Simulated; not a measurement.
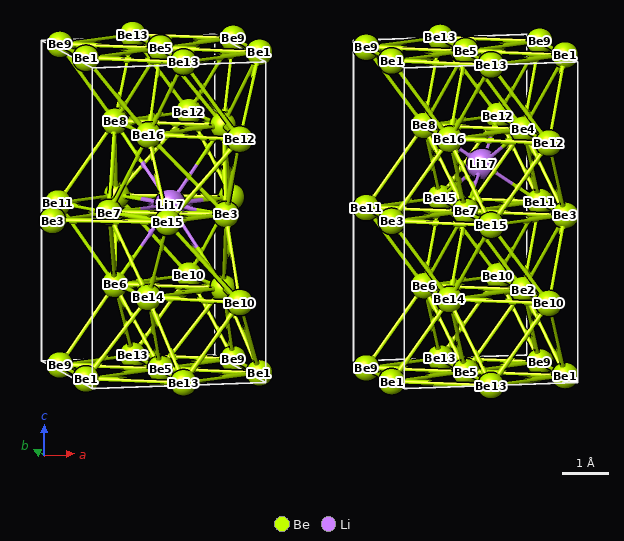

Two geometries of a defect cell of composition LiBe16, drawn at one scale. One is the start of a relaxation, the other its converged end. The picture is a ball-and-stick view of the cell of the calculation, reduced to other axes (origin shifted), seen slightly off an axis. Lengths and directions refer to the drawn axes.

All numbers below come from DFT PBEsol, scalar-relativistic, plane waves, PAW. Set-up: plane-wave cutoff 420 eV; k-point mesh 5 × 6 × 4; occupations gaussian; smearing width 0.1 eV; no spin polarisation; atoms relaxed in a fixed cell; force threshold 0.03 eV/Å; at most 60 steps.

Q: Which one is relaxed?

A: The left one is the relaxed one. It is an interstitial Li in hcp Be. The run was meant to prepare an end point of a later path (interstitial hop) calculation, from a guessed geometry; whether the relaxed structure still is that end point isn't judged here. Over 13 accepted moves (14 points after the start) the energy falls by 4.598 eV per cell of the calculation. Largest force component: 4.1 eV/Å at the start, 0.011 eV/Å at the end. The line search rejected the trial step at point 3 of the run, counted from 0. Be7 moves most: 1.13 Å roughly along [−3 −1 0]. Largest moves by element: Be 1.13 Å, Li 1.00 Å. The cell doesn't change. Some distances before and after: Be7–Be11 2.290 → 3.697 Å, Be4–Be7 2.229 → 3.265 Å, Be2–Be7 2.229 → 3.265 Å, Be12–Li17 1.628 → 2.625 Å. New near contacts form: Be2–Li17 (2.98 → 2.18 Å), Be3–Li17 (2.76 → 2.00 Å), Be6–Li17 (3.00 → 2.22 Å). Near contacts open: Be12–Li17 (1.63 → 2.62 Å). Bond angles that change, for instance: Be7–Li17–Be11 92.7° → 179.0°, Be8–Li17–Be11 177.2° → 107.7°, Be4–Li17–Be15 177.9° → 114.9°. Cost: 3.8 min on 2 threads of Arm Neoverse N1, with other jobs on the host, peak memory 0.5 GiB.

Limits of the set-up: the periodic images lie only 4.0 Å apart, so the values are limited by the cell's size.
